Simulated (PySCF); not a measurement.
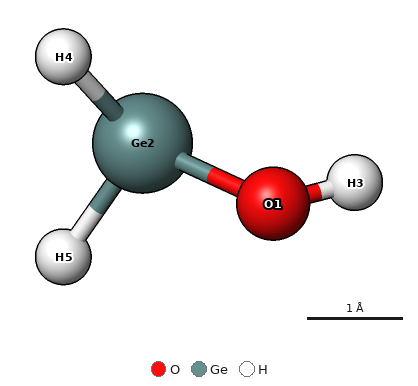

**Figure 1.** The structure (ball-and-stick view, seen at a tilt; atoms are numbered from 1 in the order of the input). Sticks mark near contacts. Bond lengths as drawn: Ge–H 1.54 Å, Ge–O 1.79 Å and H–O 0.95 Å.

**Frequency calculation, with input and output: GeH₃O**

GeH₃O, multiplicity 2, SMILES [OH][GeH2], computed with HF/cc-pVDZ, UHF (PySCF 2.14.0).

The geometry was optimised with HF/cc-pVDZ saddle symmetrised. Figures and captions count atoms from 1; the log counts them from 0 in places.

### Input file (job.py)
```python
from pyscf import gto, symm
from pyscf.hessian import thermo

mol = gto.M(
    atom='''
O      0.761216    -1.175167     0.415594
Ge    -0.172798     0.262192    -0.085146
H      0.630670    -1.453991     1.309754
H     -1.084114    -0.143658    -1.258228
H      0.823597     1.355916    -0.512111
''',
    max_memory=1860,
    basis='cc-pvdz',
    spin=1,
    verbose=3,
    charge=0,
)

myscf = mol.UHF()
myscf = myscf.density_fit(auxbasis='def2-universal-jkfit')
myscf.max_cycle = 100
myscf.kernel()
if not myscf.converged:
    myscf = myscf.newton().run(myscf.mo_coeff, myscf.mo_occ)

e_final = myscf.e_tot
print('E = %.10f Eh' % e_final)
hess = myscf.Hessian().kernel()
modes = thermo.harmonic_analysis(mol, hess)
thermo.dump_normal_mode(mol, modes)
symm.geom.TOLERANCE = 1e-3  # for the symmetry number
th = thermo.thermo(myscf, modes['freq_au'], 350, 101325)
thermo.dump_thermo(mol, th)
```

Run on 1 thread of Arm Neoverse V2, 24 GiB of memory available, shared host.

Command:
```bash
OMP_NUM_THREADS=1 python job.py
```

### Log
```
WARN: HOMO -0.123572304106399 >= LUMO -0.123572304106399

converged SCF energy = -2151.92201903921  <S^2> = 0.75343785  2S+1 = 2.0034349
E = -2151.9220190392 Eh
Mode                                 0                   1                   2
Irrep
Freq [cm^-1]                     -253.7351            693.7311            723.8302
Reduced mass [au]                   1.0920              1.0767              1.5595
Force const [Dyne/A]               -0.0414              0.3053              0.4814
Char temp [K]                       0.0000            998.1246           1041.4305
Normal mode                   x     y     z       x     y     z       x     y     z
       0   O                -0.05 -0.04 -0.02   -0.04 -0.03 -0.01    0.07 -0.10  0.03
       1  Ge                 0.00  0.00  0.00    0.01  0.01  0.01   -0.03  0.03 -0.00
       2   H                 0.66  0.52  0.26   -0.13 -0.10 -0.05    0.25 -0.31 -0.01
       3   H                 0.22 -0.02 -0.15    0.21 -0.63  0.07    0.33 -0.32 -0.17
       4   H                -0.05  0.15  0.22   -0.50  0.40 -0.19    0.31 -0.33 -0.17
Mode                                 3                   4                   5
Irrep
Freq [cm^-1]                      736.5982            922.5626            947.3918
Reduced mass [au]                   2.6440              1.0471              1.0800
Force const [Dyne/A]                0.8452              0.5251              0.5711
Char temp [K]                    1059.8009           1327.3622           1363.0858
Normal mode                   x     y     z       x     y     z       x     y     z
       0   O                -0.10  0.15 -0.06   -0.02  0.02  0.02   -0.03  0.01  0.06
       1  Ge                 0.01 -0.02  0.02    0.00  0.00 -0.02    0.00 -0.00 -0.01
       2   H                 0.17 -0.15 -0.12    0.22 -0.26 -0.04    0.49 -0.59 -0.07
       3   H                 0.27 -0.22 -0.13   -0.32 -0.39  0.41   -0.08  0.39 -0.07
       4   H                 0.22 -0.26 -0.15    0.20  0.03  0.61   -0.30  0.22 -0.16
Mode                                 6                   7                   8
Irrep
Freq [cm^-1]                     2191.0252           2200.4724           4167.1738
Reduced mass [au]                   1.0153              1.0266              1.0676
Force const [Dyne/A]                2.8717              2.9287             10.9235
Char temp [K]                    3152.3975           3165.9898           5995.6353
Normal mode                   x     y     z       x     y     z       x     y     z
       0   O                 0.00 -0.00  0.00    0.00  0.00  0.00    0.01  0.02 -0.06
       1  Ge                -0.00 -0.00  0.01   -0.01 -0.01 -0.00    0.00 -0.00 -0.00
       2   H                 0.00 -0.00  0.00   -0.01 -0.01 -0.00   -0.13 -0.29  0.91
       3   H                -0.44 -0.19 -0.51    0.41  0.18  0.53    0.00 -0.00  0.00
       4   H                 0.46  0.51 -0.17    0.45  0.50 -0.20   -0.00 -0.00  0.00
temperature 350.0000 [K]
pressure 101325.00 [Pa]
Rotational constants [GHz] 103.64460 10.43470 10.09692
Symmetry number 1
Zero-point energy (ZPE) 0.02867 [Eh]   75261.769 [J/mol]
                           tot       elec      trans        rot        vib
Entropy [J/mol/K]       270.882      5.763    168.426     89.507      7.187
Cv [J/mol/K]             43.246      0.000     12.472     12.472     18.302
Cp [J/mol/K]             51.560      0.000     20.786     12.472     18.302
Internal energy [J/mol]                      4365.091   4365.091  77180.429
Internal energy [Eh]   -2151.88930  -2151.92202
Enthalpy [J/mol]                             7275.152   4365.091  77180.429
Enthalpy [Eh]          -2151.88819
Gibbs free energy [J/mol]                  -51673.883 -26962.195  74665.007
Gibbs free energy [Eh] -2151.92430
```

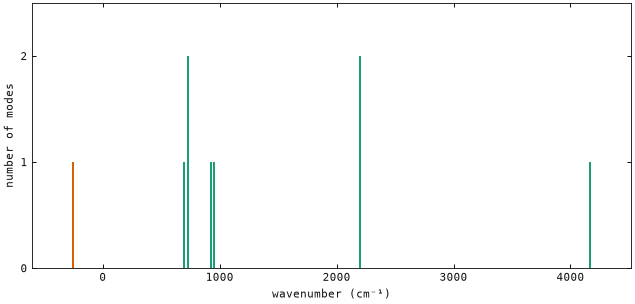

**Figure 2.** Harmonic vibrational wavenumbers from the force constants; neighbouring modes closer than 20 cm⁻¹ are counted in one stick, and imaginary ones are drawn at negative wavenumbers. 9 modes from 254i to 4167 cm⁻¹, 1 imaginary beyond 8i (254i cm⁻¹): a first-order saddle point, if the geometry is stationary.

### Key numbers

```tsv
quantity	value
outcome	converged
total energy	−2151.922019 hartree
basis functions	56
⟨S²⟩	0.753
zero-point energy	0.028666 hartree
dipole moment	1.83 D
wavenumbers, lowest and highest	254i and 4167 cm⁻¹
wall time	14 s
peak memory	0.37 GiB
```
